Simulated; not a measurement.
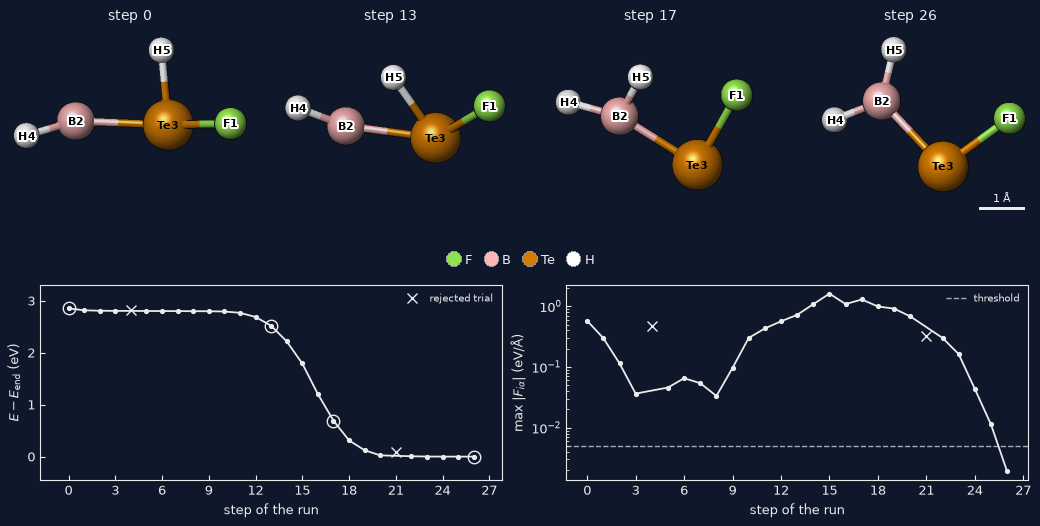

Frames of a relaxation of BH2TeF, marked on the history of the run. A ball-and-stick model, seen at a tilt.

Computed with an electronic-structure code, RKS PBE0-D4/def2-TZVP.

Input
```yaml
crystal:
  periodic: [false, false, false]
  atoms:
    - {symbol: F, position_ang: [3.308527, 0.343008, -0.510265]}
    - {symbol: B, position_ang: [-0.499863, -0.691695, -0.236220]}
    - {symbol: Te, position_ang: [1.306959, 0.098835, -0.979808]}
    - {symbol: H, position_ang: [-1.019964, -1.591351, 0.395722]}
    - {symbol: H, position_ang: [0.952928, 1.379381, 0.065890]}
basis:
  gaussian: {orbitals: def2-TZVP}
hamiltonian: {xc: pbe0, dispersion: d4}
relax: {f_tol: 0.005, max_steps: 200}
```

Launched with:
```bash
dft run in.yaml --threads 2 --pin off --events-out ev --progress --plain --max-ram 4352MiB
```

What happens along the run?

Answer. After 24 accepted moves (26 points after the start) the energy has fallen by 2.852 eV. The largest force component goes from 0.58 to 0.0019 eV/Å. The line search rejected the trial steps at points 4, 21 of the run, counted from 0. The largest moves after the best rigid fit, 1.07 Å, are those of Te3 and H5. By element the largest moves are H 1.07 Å, Te 1.07 Å, B 0.83 Å, F 0.52 Å. Near-neighbour distances that change, for instance: B2–H5 2.548 → 1.189 Å, Te3–H5 1.691 → 2.869 Å, F1–Te3 2.070 → 1.911 Å, B2–Te3 2.108 → 2.067 Å. New bonds form: B2–H5 (2.55 → 1.19 Å). Bonds break: Te3–H5 (1.69 → 2.87 Å). Among the angles between lasting bonds that change: F1–Te3–B2 142.5° → 100.3°, Te3–B2–H4 145.8° → 114.2°. Among other motions, groups turn about B2–Te3 by about 145°. From step 0 to 13: H5 moves most (0.94 Å), energy −0.333 eV. From step 13 to 17: B2 moves most (0.53 Å), energy −1.826 eV. From step 17 to 26: H5 moves most (0.61 Å), energy −0.693 eV.

Time and hardware: the PBE0-D4/def2-TZVP run behind this (5 atoms in its input) took 92 s on 2 threads of Intel Xeon Platinum 8259CL. The host was shared with other jobs. The program was a development build.
